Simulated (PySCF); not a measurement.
# C3H8S2 (SMILES SCCCS): levels of theory compared

We compute a comparison of 6 runs (HF/3-21G, HF/def2-SVP, HF/def2-TZVP, M06-2X/6-31G*, TPSS/6-31+G*, CCSD(T)/6-31G**) of C3H8S2. The job is set up through a Python script.

The calculation is run with PySCF 2.14.0.

## Step 1: The structure to begin with

The species is C3H8S2 (13 atoms), meant as a singlet with charge 0. SMILES: `SCCCS`. The shape is that of a GFN2-xTB optimisation. This is one conformer, not always the lowest.

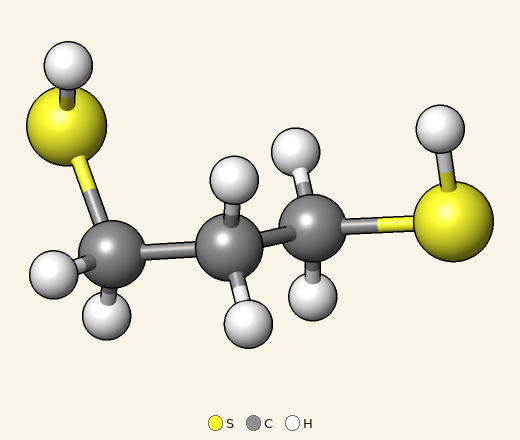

The structure, seen from a chosen angle (sulfur yellow, carbon grey, hydrogen white).

## Step 2: Energy and forces at HF/3-21G (run 1)

Input file calc.py:

```python
# 1,3-propanedithiol
import pyscf.grad
from pyscf import gto

molecule = gto.Mole()
molecule.atom = '''
S     -2.216140    -0.343230     0.749760
C     -0.482200    -0.803840     1.106890
C      0.522450     0.063600     0.363070
C      0.404380    -0.109740    -1.143060
S      1.622420     0.905270    -2.045910
H     -2.155670     0.868190     1.300620
H     -0.402320    -1.845960     0.798970
H     -0.336950    -0.738270     2.184600
H      0.365070     1.114040     0.625340
H      1.529980    -0.213940     0.682380
H     -0.592140     0.154890    -1.496530
H      0.623200    -1.137160    -1.433520
H      1.117900     2.086160    -1.692620
'''
molecule.verbose = 3
molecule.basis = '3-21g'
molecule.max_memory = 1860
molecule.build()

hf = molecule.RHF()
hf.conv_tol = 1e-10
hf.kernel()
if not hf.converged:
    hf = hf.newton().run(hf.mo_coeff, hf.mo_occ)

e_tot = hf.e_tot
print('Final energy', e_tot)
grad = hf.Gradients().kernel()
dip = hf.dip_moment()
pop, q = hf.mulliken_pop()
```

Command:

```console
$ OMP_NUM_THREADS=1 python calc.py
```

The program printed:

```text
converged SCF energy = -908.715908877303
Final energy -908.7159088773033
--------------- RHF gradients ---------------
         x                y                z
0 S     0.0249481184     0.0021733818     0.0065375712
1 C    -0.0164927317     0.0137305706    -0.0113673921
2 C    -0.0073899887    -0.0033198670    -0.0049488238
3 C     0.0186412884     0.0157463945    -0.0007063144
4 S    -0.0203762331    -0.0058266451     0.0154137394
5 H     0.0028161857    -0.0102840216    -0.0039932323
6 H    -0.0014731146    -0.0060066997    -0.0036149470
7 H    -0.0010623639     0.0028434891     0.0071213887
8 H    -0.0019801626     0.0058152022     0.0006137012
9 H     0.0049607222    -0.0028134955     0.0021400716
10 H    -0.0076203856     0.0050315560    -0.0039057430
11 H     0.0030212264    -0.0058258401    -0.0024412767
12 H     0.0020074393    -0.0112640252    -0.0008487427
----------------------------------------------
Dipole moment(X, Y, Z, Debye):  0.18646,  0.52966,  2.06765
 ** Mulliken pop  **
pop of  0 S 1s            1.99864
pop of  0 S 2s            1.96286
pop of  0 S 3s            0.99294
pop of  0 S 4s            0.90578
pop of  0 S 2px           1.96033
pop of  0 S 2py           1.96027
pop of  0 S 2pz           1.96768
pop of  0 S 3px           0.74270
pop of  0 S 3py           0.73795
pop of  0 S 3pz           0.94682
pop of  0 S 4px           0.40822
pop of  0 S 4py           0.45646
pop of  0 S 4pz           0.88540
pop of  1 C 1s            1.98890
pop of  1 C 2s            0.33971
pop of  1 C 3s            1.19988
pop of  1 C 2px           0.45153
pop of  1 C 2py           0.55669
pop of  1 C 2pz           0.56448
pop of  1 C 3px           0.46922
pop of  1 C 3py           0.56204
pop of  1 C 3pz           0.56880
pop of  2 C 1s            1.98947
pop of  2 C 2s            0.34551
pop of  2 C 3s            1.11421
pop of  2 C 2px           0.54456
pop of  2 C 2py           0.54132
pop of  2 C 2pz           0.52852
pop of  2 C 3px           0.49590
pop of  2 C 3py           0.50986
pop of  2 C 3pz           0.33279
pop of  3 C 1s            1.98885
pop of  3 C 2s            0.33935
pop of  3 C 3s            1.20365
pop of  3 C 2px           0.52159
pop of  3 C 2py           0.52600
pop of  3 C 2pz           0.52910
pop of  3 C 3px           0.59653
pop of  3 C 3py           0.60611
pop of  3 C 3pz           0.40014
pop of  4 S 1s            1.99864
pop of  4 S 2s            1.96294
pop of  4 S 3s            0.99390
pop of  4 S 4s            0.90106
pop of  4 S 2px           1.96422
pop of  4 S 2py           1.95772
pop of  4 S 2pz           1.96654
pop of  4 S 3px           0.84521
pop of  4 S 3py           0.66203
pop of  4 S 3pz           0.92053
pop of  4 S 4px           0.65042
pop of  4 S 4py           0.27505
pop of  4 S 4pz           0.81850
pop of  5 H 1s            0.44706
pop of  5 H 2s            0.48682
pop of  6 H 1s            0.46366
pop of  6 H 2s            0.27437
pop of  7 H 1s            0.46550
pop of  7 H 2s            0.27345
pop of  8 H 1s            0.46799
pop of  8 H 2s            0.31784
pop of  9 H 1s            0.46388
pop of  9 H 2s            0.28888
pop of  10 H 1s           0.46165
pop of  10 H 2s           0.25289
pop of  11 H 1s           0.46385
pop of  11 H 2s           0.27796
pop of  12 H 1s           0.44757
pop of  12 H 2s           0.48915
 ** Mulliken atomic charges  **
charge of    0S =      0.07396
charge of    1C =     -0.70125
charge of    2C =     -0.40214
charge of    3C =     -0.71132
charge of    4S =      0.08326
charge of    5H =      0.06612
charge of    6H =      0.26197
charge of    7H =      0.26105
charge of    8H =      0.21417
charge of    9H =      0.24725
charge of   10H =      0.28546
charge of   11H =      0.25819
charge of   12H =      0.06328
```

It took 3.3 s on 1 thread of Intel Xeon at 2.70GHz, shared host; peak memory 0.14 GiB.

## Step 3: Energy and forces at HF/def2-SVP (run 2)

Input file run.py:

```python
# 1,3-propanedithiol
from pyscf import gto

mol = gto.Mole()
mol.atom = '''
S     -4.187898    -0.648611     1.416841
C     -0.911226    -1.519037     2.091719
C      0.987287     0.120187     0.686103
C      0.764167    -0.207379    -2.160070
S      3.065929     1.710712    -3.866210
H     -4.073626     1.640641     2.457816
H     -0.760275    -3.488359     1.509834
H     -0.636743    -1.395128     4.128296
H      0.689882     2.105230     1.181721
H      2.891243    -0.404288     1.289511
H     -1.118982     0.292700    -2.828032
H      1.177677    -2.148921    -2.708960
H      2.112525     3.942271    -3.198588
'''
mol.basis = 'def2-svp'
mol.verbose = 4
mol.unit = 'bohr'
mol.max_memory = 1860
mol.build()

mf = mol.RHF()
mf.conv_tol = 1e-10
mf.kernel()
if not mf.converged:
    mf = mf.newton().run(mf.mo_coeff, mf.mo_occ)

energy = mf.e_tot
print('E = %.10f Eh' % energy)
grad = mf.nuc_grad_method().kernel()
dip = mf.dip_moment()
pop, q = mf.mulliken_pop()
```

Command:

```console
$ OMP_NUM_THREADS=1 python run.py
```

The program printed:

```text
PySCF version 2.14.0

[... 69 lines left out ...]
converged SCF energy = -912.980614169297
[... 12 lines left out ...]
Dipole moment(X, Y, Z, Debye):  0.09236,  0.34379,  1.72086
[... 93 lines left out ...]
pop of  7 H 2pz           0.01812
pop of  8 H 1s            0.76276
pop of  8 H 2s            0.18439
pop of  8 H 2px           0.00355
pop of  8 H 2py           0.01672
pop of  8 H 2pz           0.00370
pop of  9 H 1s            0.75853
pop of  9 H 2s            0.16833
pop of  9 H 2px           0.01610
pop of  9 H 2py           0.00426
pop of  9 H 2pz           0.00384
pop of  10 H 1s           0.74694
pop of  10 H 2s           0.13914
pop of  10 H 2px          0.01664
pop of  10 H 2py          0.00398
pop of  10 H 2pz          0.00430
pop of  11 H 1s           0.75486
pop of  11 H 2s           0.14863
pop of  11 H 2px          0.00379
pop of  11 H 2py          0.01646
pop of  11 H 2pz          0.00392
pop of  12 H 1s           0.73047
pop of  12 H 2s           0.18586
pop of  12 H 2px          0.00738
pop of  12 H 2py          0.01741
pop of  12 H 2pz          0.00763
 ** Mulliken atomic charges  **
charge of    0S =     -0.11435
charge of    1C =     -0.13460
charge of    2C =      0.00008
charge of    3C =     -0.14878
charge of    4S =     -0.10483
charge of    5H =      0.05391
charge of    6H =      0.07758
charge of    7H =      0.08058
charge of    8H =      0.02890
charge of    9H =      0.04894
charge of   10H =      0.08900
charge of   11H =      0.07233
charge of   12H =      0.05124
```

Wall time 17 s (1 thread of Intel Xeon at 2.70GHz, shared host); peak memory 0.3 GiB.

Runs 3 to 5 aren't shown in full; the table further down has their settings and results.

## Step 4: The energy at CCSD(T)/6-31G(d,p) (spherical functions) (run 6)

Input file geometry.xyz:

```xyz
13
C3H8S2
S     -2.216140    -0.343230     0.749760
C     -0.482200    -0.803840     1.106890
C      0.522450     0.063600     0.363070
C      0.404380    -0.109740    -1.143060
S      1.622420     0.905270    -2.045910
H     -2.155670     0.868190     1.300620
H     -0.402320    -1.845960     0.798970
H     -0.336950    -0.738270     2.184600
H      0.365070     1.114040     0.625340
H      1.529980    -0.213940     0.682380
H     -0.592140     0.154890    -1.496530
H      0.623200    -1.137160    -1.433520
H      1.117900     2.086160    -1.692620
```

Input file calc.py:

```python
from pyscf import gto, scf, cc

mol = gto.Mole()
mol.atom = 'geometry.xyz'
mol.charge = 0
mol.max_memory = 1860
mol.verbose = 3
mol.basis = '6-31g**'
mol.build()

mf = scf.RHF(mol)
mf.conv_tol = 1e-10
mf.kernel()
if not mf.converged:
    mf = mf.newton().run(mf.mo_coeff, mf.mo_occ)

mycc = cc.CCSD(mf, frozen=13)
mycc.kernel()
e_t = mycc.ccsd_t()
energy = mycc.e_tot + e_t
print(f'total energy: {energy:.8f} hartree')
mf.analyze()
```

Command:

```console
$ OMP_NUM_THREADS=1 python calc.py
```

The program printed:

```text
converged SCF energy = -913.289479588299
[... 11 lines left out ...]
MO #8   energy= -6.63623028077608  occ= 2
[... 9 lines left out ...]
MO #18  energy= -0.807360804554345 occ= 2
[... 9 lines left out ...]
MO #28  energy= -0.370601613316696 occ= 2
[... 9 lines left out ...]
MO #38  energy= 0.310972541057255  occ= 0
[... 9 lines left out ...]
MO #48  energy= 0.585285598604597  occ= 0
[... 9 lines left out ...]
MO #58  energy= 0.954698480236321  occ= 0
[... 9 lines left out ...]
MO #68  energy= 1.16329375965084   occ= 0
[... 9 lines left out ...]
MO #78  energy= 1.62579996479707   occ= 0
[... 9 lines left out ...]
MO #88  energy= 2.356740981338     occ= 0
[... 9 lines left out ...]
MO #98  energy= 2.5597463439888    occ= 0
[... 9 lines left out ...]
MO #108 energy= 3.11062663475221   occ= 0
[... 9 lines left out ...]
MO #118 energy= 3.90900129868003   occ= 0
[... 14 lines left out ...]
Dipole moment(X, Y, Z, Debye):  0.17773,  0.27702,  1.77865
```

Wall time 82 s (1 thread of Intel Xeon at 2.70GHz, shared host); peak memory 1 GiB.

## Step 5: The series

```tsv
run	level	integration grid	task	energy (Eh)	dipole moment (D) of the reference	HOMO energy (eV)	LUMO energy (eV)	wall time
1	HF/3-21G	–	gradient	-908.715909	2.14	-9.64	4.90	3.3 s
2	HF/def2-SVP	–	gradient	-912.980614	1.76	-9.40	4.10	17 s
3	HF/def2-TZVP	–	gradient	-913.385138	1.70	-9.46	3.22	3.4 min
4	M06-2X/6-31G* (spherical functions)	5	gradient	-915.356552	1.79	-7.72	1.69	70 s
5	TPSS/6-31+G* (spherical functions)	5	gradient	-915.538656	1.79	-5.52	-0.70	1.8 min
6	CCSD(T)/6-31G** (spherical functions)	–	energy	-914.064089	1.81	-9.46	4.51	82 s
```

## Step 6: Results

| quantity | value |
| --- | --- |
| run 6: total energy | -914.06409 Eh |
| run 6: dipole moment (Hartree–Fock density) | 1.81 D |
| run 6: HOMO energy (Hartree–Fock orbitals) | -9.46 eV |
| run 6: LUMO energy (Hartree–Fock orbitals) | 4.51 eV |
| run 6: HOMO–LUMO gap (Hartree–Fock orbitals) | 13.97 eV |
| run 6: correlation energy (13 core orbitals frozen) | -774.6 mEh |
| run 6: (T) correction | -22.86 mEh |
| run 6: T1 diagnostic | 0.008 |

What this shows: Over runs 1, 2, 3, 4, 5 the dipole moment (its size) runs from 1.70 D (HF/def2-TZVP) to 2.14 D (HF/3-21G). Over runs 1, 2, 3, 4, 5 the HOMO–LUMO gap runs from 4.82 eV (TPSS/6-31+G*) to 14.54 eV (HF/3-21G). The two ends differ in method and basis. Totals of different functionals can't be ranked against each other. All runs together took 8.1 min, the longest 3.4 min.
